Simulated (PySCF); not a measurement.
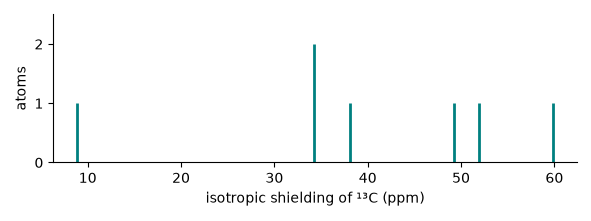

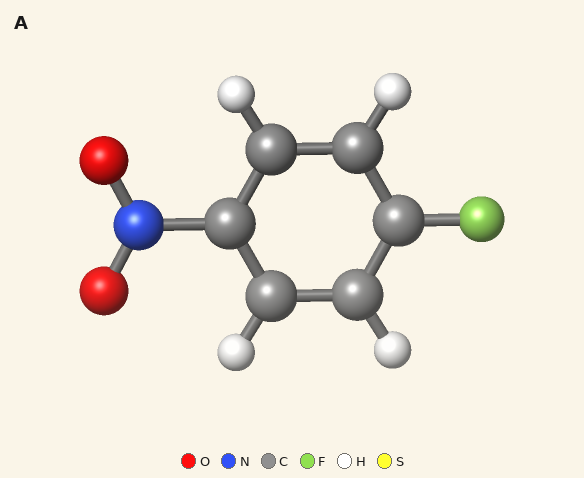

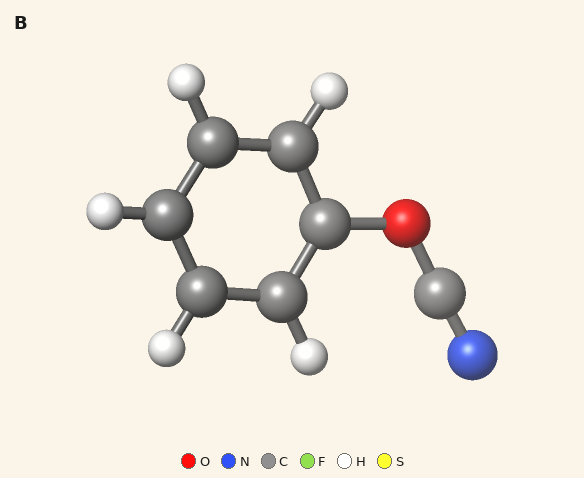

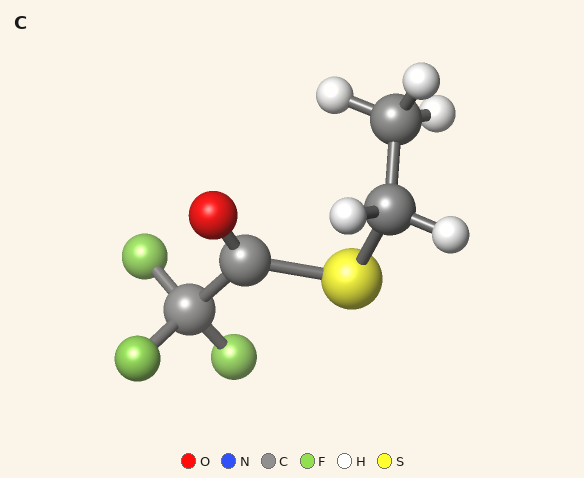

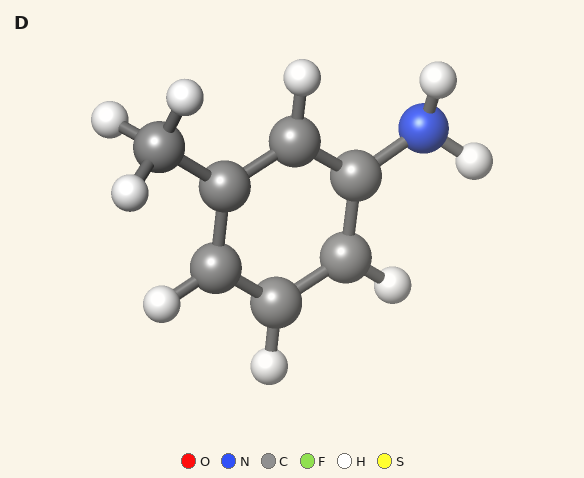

The sticks are computed shieldings of one of the molecules, for one fixed geometry (PBE0-D3(BJ)/def2-TZVP) without averaging over rotations. Low shielding means a high chemical shift. Method: GIAO WP04/pcSseg-2 NMR shielding, non-relativistic, IEF-PCM chloroform (PySCF 2.14.0).

Match the spectrum to a structure.

Answer. B, `N#COc1ccccc1`. Its 7 C atoms give lines at 8.9, 34.2 (2 atoms), 38.1, 49.3, 52.0, 59.9 ppm.

Cost: 4 timed runs behind this (WP04/pcSseg-2 NMR shielding; inputs of 14 to 17 atoms) took 28 to 68 s of wall time each, on 2 threads of AMD EPYC 9R45 or Intel Xeon Platinum 8259CL. The hosts were shared with other jobs.
